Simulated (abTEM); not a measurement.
# How AlN diffracts electrons along [001]

AlN (space group P6₃mc, No. 186), with a = 3.121 Å and c = 5.002 Å. A parallel beam of 200 keV electrons enters along [001]; the intensities behind ever thicker crystals come from a multislice simulation (abTEM), averaged over 3 snapshots of vibrating atoms. Each diffracted beam stands for itself alone; its equivalents by symmetry are as strong.

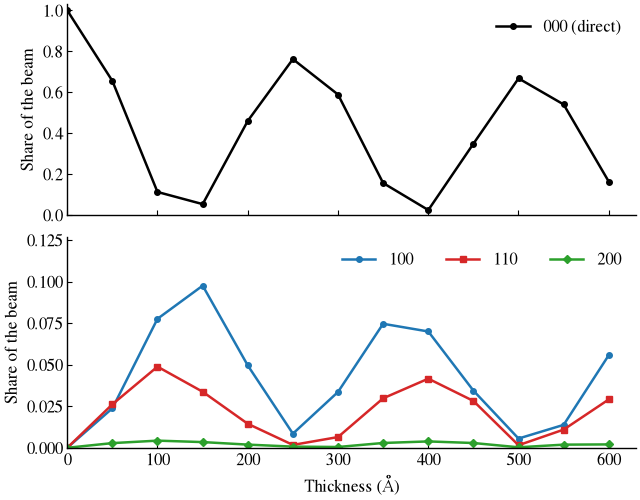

The direct beam falls to 5 % near 150 Å and is back at 76 % near 250 Å. Electrons scatter so strongly that those in the diffracted beams are scattered back again; in thick crystals intensity swings to and fro between the beams. The strongest diffracted beam, 100, reaches 9.8 % at 150 Å. The potential includes the change by bonding. With free atoms instead, the largest difference among the thicknesses shown is on 000 at 550 Å: 35.2 instead of 54.0 %.

Measured cost: 25 s on 1 thread of AMD EPYC 9R14 (Zen 4), shared host (abTEM, diffraction pattern, AlN).
